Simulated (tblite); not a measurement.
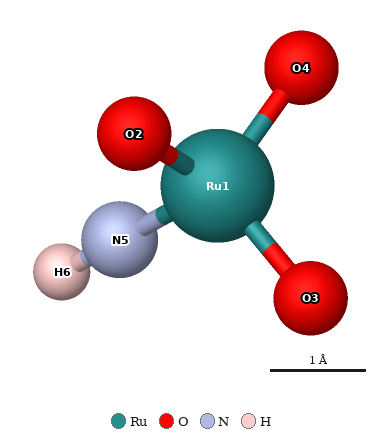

The starting structure (ball-and-stick view, seen at a tilt; atoms are numbered from 1 in the order of the input). Sticks mark near contacts. Bond lengths as drawn: H–N 1.02 Å, N–Ru 1.67 Å and O–Ru 1.60 to 1.65 Å.

**RuNHO3: geometry relaxation**

The run: geometry relaxation of RuNHO3 (RuO3(NH)), SMILES [NH]=[Ru](=[O])(=[O])=[O]. Method and program: GFN2-xTB geometry optimisation, gas phase (tblite 0.8.0).

Input:
```
{"job": {"kind": "relax", "xc": "GFN2-xTB", "basis": "xTB"}, "charge": 0, "multiplicity": 1}
Ru     0.234200     0.369600     0.143800
O      0.195900     0.400100     1.742000
O      1.759400     0.352200    -0.386200
O     -0.552100     1.694800    -0.437100
N     -0.566000    -0.996100    -0.379700
H     -1.065100    -1.816600    -0.725900
```

The first line tells a small driver script what to run in tblite; the rest is the geometry in Å.

Run as:
```bash
OMP_NUM_THREADS=1 python <driver script> task.json out
```

The program's output:
```
step      E/eV     max force
  0    -505.87872    1.204
  1    -505.90001    0.217
  2    -505.90115    0.139
  3    -505.90228    0.086
  4    -505.90268    0.080
  5    -505.90294    0.049
  6    -505.90310    0.028
  7    -505.90313    0.014
  8    -505.90314    0.013
  9    -505.90316    0.019
 10    -505.90319    0.026
 11    -505.90323    0.027
 12    -505.90326    0.016
 13    -505.90327    0.006
```

Trajectory as extended XYZ (Å, eV, eV/Å), 14 frames, from step=0 to step=13:
```
6
Properties=species:S:1:pos:R:3:forces:R:3 step=0 energy=-505.87872
Ru    0.2342    0.3696    0.1438   -0.5620   0.6290  -0.8590
O     0.1959    0.4001    1.7420    0.0330   0.0350   0.6950
O     1.7594    0.3522   -0.3862   -0.0400   0.0040  -0.0400
O    -0.5521    1.6948   -0.4371    0.4940  -0.7650   0.2720
N    -0.5660   -0.9961   -0.3797   -0.1060  -0.1500  -0.2060
H    -1.0651   -1.8166   -0.7259    0.1810   0.2470   0.1380
6
Properties=species:S:1:pos:R:3:forces:R:3 step=1 energy=-505.90001
Ru    0.2262    0.3786    0.1315   -0.1200  -0.1290   0.1100
O     0.1964    0.4006    1.7519    0.0360   0.0130  -0.0680
O     1.7588    0.3522   -0.3868   -0.1350   0.0030  -0.0100
O    -0.5450    1.6839   -0.4332    0.0830  -0.0760  -0.0250
N    -0.5675   -0.9982   -0.3826    0.1140   0.1830  -0.0250
H    -1.0626   -1.8131   -0.7240    0.0210   0.0070   0.0180
6
Properties=species:S:1:pos:R:3:forces:R:3 step=2 energy=-505.90115
Ru    0.2242    0.3771    0.1325    0.0130   0.0020   0.1210
O     0.1969    0.4009    1.7514    0.0290   0.0080  -0.0260
O     1.7569    0.3523   -0.3869   -0.1390  -0.0020  -0.0030
O    -0.5436    1.6824   -0.4334    0.0540  -0.0420  -0.0340
N    -0.5660   -0.9957   -0.3831   -0.0140  -0.0320  -0.0990
H    -1.0622   -1.8129   -0.7236    0.0570   0.0670   0.0420
6
Properties=species:S:1:pos:R:3:forces:R:3 step=3 energy=-505.90228
Ru    0.2226    0.3761    0.1357    0.0290   0.0160   0.0270
O     0.1979    0.4012    1.7505    0.0160   0.0040   0.0840
O     1.7524    0.3523   -0.3871   -0.0640  -0.0080  -0.0150
O    -0.5411    1.6800   -0.4342    0.0130   0.0080  -0.0400
N    -0.5650   -0.9944   -0.3856   -0.0180  -0.0320  -0.0740
H    -1.0606   -1.8112   -0.7224    0.0240   0.0120   0.0180
6
Properties=species:S:1:pos:R:3:forces:R:3 step=4 energy=-505.90268
Ru    0.2220    0.3756    0.1374   -0.0010   0.0230   0.0260
O     0.1987    0.4015    1.7518    0.0090   0.0000   0.0790
O     1.7493    0.3521   -0.3876    0.0040  -0.0110  -0.0260
O    -0.5397    1.6791   -0.4353   -0.0040   0.0230  -0.0330
N    -0.5645   -0.9936   -0.3878   -0.0100  -0.0110  -0.0450
H    -1.0596   -1.8105   -0.7217    0.0020  -0.0250   0.0000
6
Properties=species:S:1:pos:R:3:forces:R:3 step=5 energy=-505.90294
Ru    0.2213    0.3755    0.1392   -0.0130   0.0150   0.0170
O     0.1994    0.4016    1.7540    0.0030  -0.0020   0.0490
O     1.7475    0.3518   -0.3884    0.0290  -0.0110  -0.0220
O    -0.5388    1.6788   -0.4366   -0.0100   0.0250  -0.0190
N    -0.5642   -0.9931   -0.3901   -0.0010   0.0140  -0.0160
H    -1.0589   -1.8107   -0.7212   -0.0080  -0.0410  -0.0080
6
Properties=species:S:1:pos:R:3:forces:R:3 step=6 energy=-505.90310
Ru    0.2207    0.3758    0.1408   -0.0110   0.0070   0.0040
O     0.2000    0.4017    1.7563    0.0000  -0.0020   0.0090
O     1.7466    0.3513   -0.3893    0.0210  -0.0090  -0.0080
O    -0.5384    1.6791   -0.4379   -0.0060   0.0140  -0.0010
N    -0.5641   -0.9925   -0.3920   -0.0020   0.0180   0.0020
H    -1.0586   -1.8115   -0.7211   -0.0010  -0.0280  -0.0050
6
Properties=species:S:1:pos:R:3:forces:R:3 step=7 energy=-505.90313
Ru    0.2206    0.3761    0.1411   -0.0040   0.0020  -0.0020
O     0.2000    0.4017    1.7569   -0.0010  -0.0010  -0.0050
O     1.7469    0.3511   -0.3896    0.0040  -0.0070   0.0000
O    -0.5385    1.6795   -0.4381   -0.0010   0.0070   0.0050
N    -0.5642   -0.9923   -0.3923   -0.0070   0.0110   0.0010
H    -1.0585   -1.8121   -0.7211    0.0080  -0.0120   0.0010
6
Properties=species:S:1:pos:R:3:forces:R:3 step=8 energy=-505.90314
Ru    0.2205    0.3762    0.1411    0.0000   0.0010  -0.0040
O     0.2000    0.4016    1.7570    0.0000  -0.0010  -0.0070
O     1.7471    0.3509   -0.3897   -0.0040  -0.0060   0.0020
O    -0.5386    1.6798   -0.4381    0.0020   0.0040   0.0060
N    -0.5644   -0.9921   -0.3923   -0.0090   0.0060  -0.0010
H    -1.0584   -1.8125   -0.7211    0.0120  -0.0040   0.0040
6
Properties=species:S:1:pos:R:3:forces:R:3 step=9 energy=-505.90316
Ru    0.2205    0.3765    0.1410    0.0040  -0.0010  -0.0060
O     0.2000    0.4016    1.7570    0.0000   0.0000  -0.0080
O     1.7473    0.3504   -0.3897   -0.0140  -0.0040   0.0050
O    -0.5387    1.6803   -0.4379    0.0050   0.0010   0.0060
N    -0.5649   -0.9917   -0.3924   -0.0120  -0.0010  -0.0040
H    -1.0579   -1.8131   -0.7210    0.0170   0.0060   0.0070
6
Properties=species:S:1:pos:R:3:forces:R:3 step=10 energy=-505.90319
Ru    0.2202    0.3769    0.1407    0.0080  -0.0020  -0.0070
O     0.2000    0.4014    1.7568    0.0010   0.0000  -0.0080
O     1.7473    0.3494   -0.3898   -0.0240  -0.0010   0.0070
O    -0.5387    1.6814   -0.4375    0.0090  -0.0020   0.0050
N    -0.5662   -0.9908   -0.3928   -0.0140  -0.0100  -0.0080
H    -1.0564   -1.8143   -0.7207    0.0190   0.0150   0.0100
6
Properties=species:S:1:pos:R:3:forces:R:3 step=11 energy=-505.90323
Ru    0.2197    0.3773    0.1404    0.0100  -0.0030  -0.0060
O     0.2001    0.4013    1.7564    0.0000   0.0000  -0.0060
O     1.7469    0.3479   -0.3898   -0.0260   0.0030   0.0060
O    -0.5385    1.6828   -0.4368    0.0110  -0.0040   0.0030
N    -0.5681   -0.9892   -0.3935   -0.0120  -0.0150  -0.0080
H    -1.0539   -1.8160   -0.7200    0.0170   0.0190   0.0100
6
Properties=species:S:1:pos:R:3:forces:R:3 step=12 energy=-505.90326
Ru    0.2193    0.3776    0.1403    0.0050  -0.0030  -0.0030
O     0.2003    0.4011    1.7561   -0.0010  -0.0010  -0.0020
O     1.7461    0.3467   -0.3898   -0.0150   0.0050   0.0020
O    -0.5380    1.6838   -0.4362    0.0090  -0.0020   0.0010
N    -0.5697   -0.9880   -0.3942   -0.0070  -0.0110  -0.0030
H    -1.0517   -1.8172   -0.7193    0.0080   0.0110   0.0050
6
Properties=species:S:1:pos:R:3:forces:R:3 step=13 energy=-505.90327
Ru    0.2191    0.3775    0.1403    0.0010  -0.0010   0.0000
O     0.2003    0.4011    1.7560   -0.0010  -0.0020   0.0000
O     1.7456    0.3464   -0.3898   -0.0040   0.0050  -0.0010
O    -0.5376    1.6840   -0.4361    0.0060   0.0010  -0.0010
N    -0.5702   -0.9876   -0.3946   -0.0020  -0.0040   0.0010
H    -1.0509   -1.8174   -0.7190    0.0010   0.0010   0.0010
```

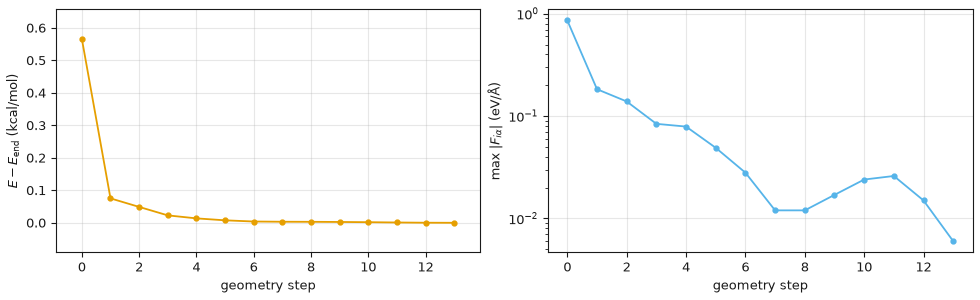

Progress of the relaxation, step by step (steps are counted from 0).

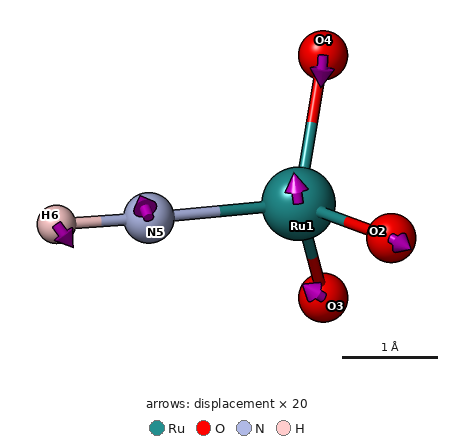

The starting structure with the displacements as pink arrows, magnified 20 times (ball-and-stick view, seen at a tilt). The two geometries are laid on each other by the best rigid fit. The largest moves after the best rigid fit, 0.018 Å, are those of O4 and N5. Largest moves by element: O 0.018 Å, N 0.018 Å, Ru 0.017 Å, H 0.016 Å. Among the contacts that change: Ru1–O4 1.647 → 1.616 Å, Ru1–O2 1.599 → 1.616 Å, N5–H6 1.021 → 1.012 Å. The energy falls by 0.57 kcal/mol in 13 geometry steps. Largest force component: 0.86 eV/Å at the start, 0.006 eV/Å at the end. (Atoms are counted from 1 in the order of the input.)

Results in brief:

```json
{"quantity": "outcome", "value": "converged"}
{"quantity": "total energy", "value": "−505.9033 eV"}
{"quantity": "hardware", "value": "1 CPU thread, shared host"}
{"quantity": "peak memory", "value": "0.18 GiB"}
```

Time and hardware: the GFN2-xTB geometry optimisation behind this (6 atoms in its input) took 0.03 s of wall time on one thread of Intel Xeon 6975P-C. The machine was shared with other jobs, which can slow a run.
